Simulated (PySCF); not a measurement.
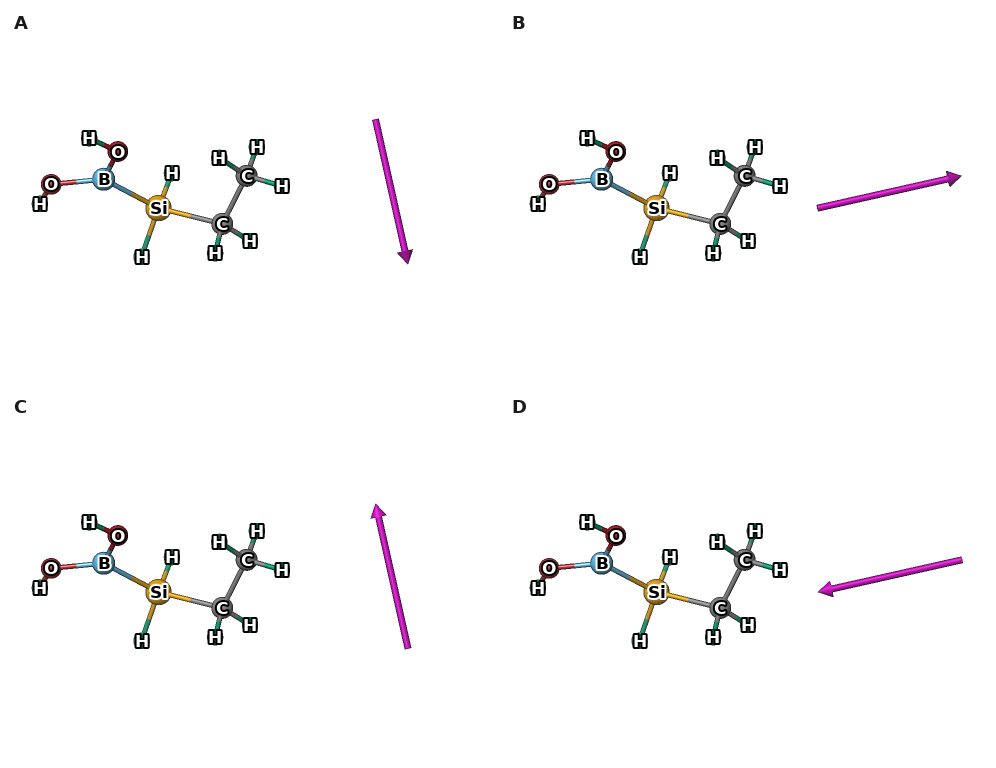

The same molecule four times, each with an arrow. The computed structure is the end point of a GFN2-xTB optimisation. No frequency run is at hand to confirm it as a minimum. Method: PBE0/def2-SVPD, gas phase (PySCF 2.14.0).

**Which arrow points along the dipole moment, from the negative to the positive end?**

D. The dipole moment is 1.15 D.

The geometry is semi-empirical. Around B, Si such bond lengths and angles can be off by a tenth of an ångström or more and by several degrees, and values that hang on the shape move with them.

Cost: the TDDFT PBE0/def2-SVPD run behind this (15 atoms in its input) needed 55 s on one thread of Arm Neoverse N1, with a peak memory of 0.8 GiB. The host was shared, so the time is rough.
